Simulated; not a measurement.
# Br2F−: geometry optimisation

Aim: relax Br2F− at this level.

Program: an electronic-structure code. Level of theory: RKS wB97X-V/def2-SVPD. These are calculated values, not measurements.

### 1 The system as given

3 atoms, charge -1, spin multiplicity 1.

Atoms are counted from 1 here; the program's logs count them from 0.

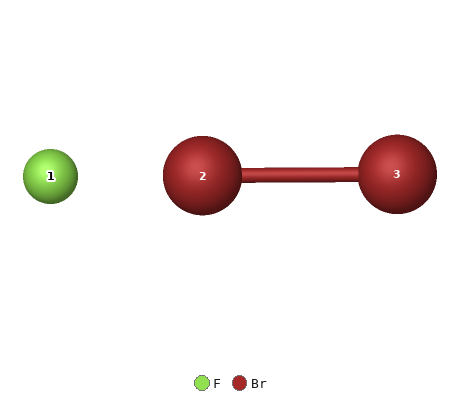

As it starts; fluorine green, bromine red; atoms are numbered from 1 in the order of the file.

Geometry (Å):

```
F     0.00080    0.01110   -2.22614
Br    0.00005    0.00061   -0.19032
Br   -0.00085   -0.01181    2.41636
```

### 2 Relaxation

The input, input.yaml:

```yaml
crystal:
  periodic: [false, false, false]
  atoms:
    - { symbol: F, position_ang: [0.0008, 0.011095, -2.226139] }
    - { symbol: Br, position_ang: [4.5e-05, 0.000615, -0.190318] }
    - { symbol: Br, position_ang: [-0.000845, -0.01181, 2.416357] }
total_charge: -1
basis:
  gaussian: { orbitals: def2-SVPD }
hamiltonian:
  xc: { name: wB97X-V }
output:
  forces: true
relax:
  f_tol: 0.003
  max_steps: 120
```

The run is started by

```sh
$ dft run input.yaml --threads 1 --pin off --max-ram 2560MiB --backend cpu --events-out ev --progress --plain --runs-dir out
```

Log:

```text
Warning: RAYON_NUM_THREADS=1 ignored (pool sized by the plan → 1); use --threads N
The last accepted step is kept in <dir> (removed where the run ends without a failure and the disk answers)
Engine: dft, aarch64-unknown-linux-gnu
Functional definition: wB97X-V
  parameter omega = 0.3/bohr
  parameter cx = 0.167
  parameter cx1 = 0.603
  parameter cx2 = 1.194
  parameter css0 = 0.556
  parameter css1 = -0.257
  parameter cos0 = 1.219
  parameter cos1 = -1.850
  parameter b = 6.0
  parameter c = 0.01
  exchange = spin_sum(e_x_unif_sr(omega)*poly(b97_u_x, 1 - cx, cx1, cx2)) + cx*exact_x_sr(omega) + exact_x_lr(omega)
  correlation = spin_sum(e_c_pw_same_spin*poly(b97_u_same, css0, css1))
      + integral(e_c_pw_opposite_spin*poly(b97_u_opposite, cos0, cos1)) + vv10(b, c)
1058 factors; integrals over basis functions are off by at most 3.1e-4 eV
290 factors; integrals over basis functions are off by at most 1.0e-5 eV
mean field evaluation 1: about -142777.8956 eV, gradient 2.3e1 eV
mean field evaluation 2: about -142778.4129 eV, gradient 1.8e1 eV
mean field evaluation 4: about -142778.9282 eV, gradient 1.6e0 eV
mean field evaluation 8: about -142778.9381 eV, gradient 1.5e-1 eV
mean field evaluation 16: about -142778.9382 eV, gradient 4.8e-5 eV
mean field -142778.93817849 eV, -5247.0291990194 hartree, gradient 4.8e-5 eV, S^2 0.000000; 0 other end points of the search recorded, 0 dependent functions left out
the calculation of the forces begins
reference -142778.93817644 eV, -5247.0291989438 hartree; 40, 40 occupied and 65, 65 virtual orbitals, 1058 factors
relax step   1: F+E_penalty+E_count = -142778.93817849 eV  Δ(F+E_penalty+E_count) = +0.000e0 eV  max|allowed force component| = 7.472e-1 eV/Å  Δτ_max = 0.0000 Å  (31 SCF iters, accepted)
these checks for a lower state are left out or cut short: starts, cluster_reference, orbital_swaps, neighbouring_geometries, increment
1058 factors; integrals over basis functions are off by at most 3.3e-4 eV
290 factors; integrals over basis functions are off by at most 9.7e-6 eV
mean field -142778.96601460 eV, -5247.0302219775 hartree, gradient 6.8e-5 eV, S^2 0.000000; 0 other end points of the search recorded, 0 dependent functions left out
the calculation of the forces begins
reference -142778.96601256 eV, -5247.0302219024 hartree; 40, 40 occupied and 65, 65 virtual orbitals, 1058 factors
relax step   2: F+E_penalty+E_count = -142778.96601460 eV  Δ(F+E_penalty+E_count) = -2.784e-2 eV  max|allowed force component| = 3.093e-1 eV/Å  Δτ_max = 0.0452 Å  (31 SCF iters, accepted)
these checks for a lower state are left out or cut short: starts, cluster_reference, orbital_swaps, neighbouring_geometries, increment
1058 factors; integrals over basis functions are off by at most 3.2e-4 eV
290 factors; integrals over basis functions are off by at most 9.6e-6 eV
mean field -142778.96971185 eV, -5247.0303578489 hartree, gradient 6.5e-5 eV, S^2 0.000000; 0 other end points of the search recorded, 0 dependent functions left out
the calculation of the forces begins
reference -142778.96970981 eV, -5247.0303577739 hartree; 40, 40 occupied and 65, 65 virtual orbitals, 1058 factors
relax step   3: F+E_penalty+E_count = -142778.96971185 eV  Δ(F+E_penalty+E_count) = -3.697e-3 eV  max|allowed force component| = 1.418e-1 eV/Å  Δτ_max = 0.0108 Å  (31 SCF iters, accepted)
these checks for a lower state are left out or cut short: starts, cluster_reference, orbital_swaps, neighbouring_geometries, increment
1058 factors; integrals over basis functions are off by at most 3.2e-4 eV
290 factors; integrals over basis functions are off by at most 9.5e-6 eV
mean field evaluation 32: about -142778.9651 eV, gradient 3.2e-3 eV
mean field -142778.97072067 eV, -5247.0303949224 hartree, gradient 6.4e-5 eV, S^2 0.000000; 0 other end points of the search recorded, 0 dependent functions left out
the calculation of the forces begins
reference -142778.97071863 eV, -5247.0303948475 hartree; 40, 40 occupied and 65, 65 virtual orbitals, 1058 factors
relax step   4: F+E_penalty+E_count = -142778.97072067 eV  Δ(F+E_penalty+E_count) = -1.009e-3 eV  max|allowed force component| = 1.508e-2 eV/Å  Δτ_max = 0.0088 Å  (31 SCF iters, accepted)
these checks for a lower state are left out or cut short: starts, cluster_reference, orbital_swaps, neighbouring_geometries, increment
1058 factors; integrals over basis functions are off by at most 3.1e-4 eV
290 factors; integrals over basis functions are off by at most 9.5e-6 eV
mean field -142778.97074052 eV, -5247.0303956519 hartree, gradient 4.9e-5 eV, S^2 0.000000; 0 other end points of the search recorded, 0 dependent functions left out
the calculation of the forces begins
reference -142778.97073848 eV, -5247.0303955769 hartree; 40, 40 occupied and 65, 65 virtual orbitals, 1058 factors
relax step   5: F+E_penalty+E_count = -142778.97074052 eV  Δ(F+E_penalty+E_count) = -1.985e-5 eV  max|allowed force component| = 3.895e-4 eV/Å  Δτ_max = 0.0017 Å  (26 SCF iters, accepted)
1058 factors; integrals over basis functions are off by at most 3.1e-4 eV
290 factors; integrals over basis functions are off by at most 9.5e-6 eV
mean field -142778.97074052 eV, -5247.0303956519 hartree, gradient 4.9e-5 eV, S^2 0.000000; 1 other end points of the search recorded, 0 dependent functions left out
the calculation of the forces begins
reference -142778.97073848 eV, -5247.0303955769 hartree; 40, 40 occupied and 65, 65 virtual orbitals, 1058 factors
Total energy: -142778.97073848 eV, -5247.0303955769 hartree
Atom 0 at     0.000769     0.010678    -2.170159 Å, force    -0.000007    -0.000092    -0.000390 eV/Å
Atom 1 at     0.000071     0.000952    -0.207534 Å, force     0.000013     0.000163     0.000286 eV/Å
Atom 2 at    -0.000840    -0.011730     2.377593 Å, force    -0.000006    -0.000071     0.000104 eV/Å
Dipole moment:    -0.000133    -0.001845     0.371140 e Å
```

Wall time 63 s (1 thread of Arm Neoverse V1, shared host); peak memory 0.33 GiB.

Relaxation path:

```
step  energy from step 1 (eV)  largest force component (eV/Å)
   1                   0.0000                          0.7472
   2                  -0.0278                          0.3093
   3                  -0.0315                          0.1418
   4                  -0.0325                          0.0151
   5                  -0.0326                          0.0004
```

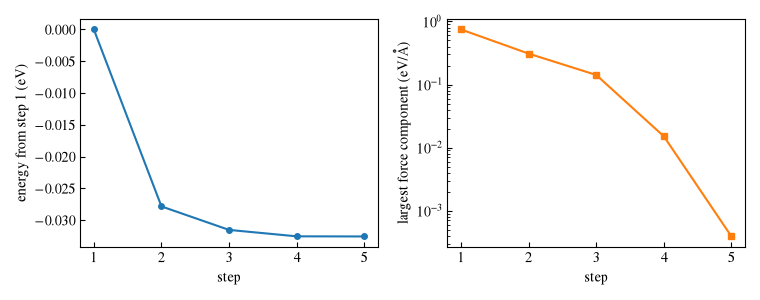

Energy and force, step by step.

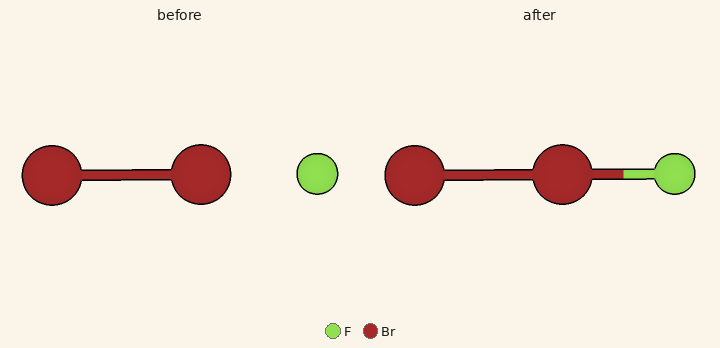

Before and after, at one scale.

Bond lengths before and after, largest changes first:

```
   bond  before (Å)  after (Å)  change (Å)
 F1–Br2       2.036      1.963      -0.073
Br2–Br3       2.607      2.585      -0.022
```

### 3 Summary of results

```
             quantity      value
        energy gained  0.0326 eV
root mean square move    0.041 Å
```

In words: Bond lengths: F1–Br2 1.963 Å, Br2–Br3 2.585 Å. Angles: F1–Br2–Br3 180.0°. No frequencies were computed here.
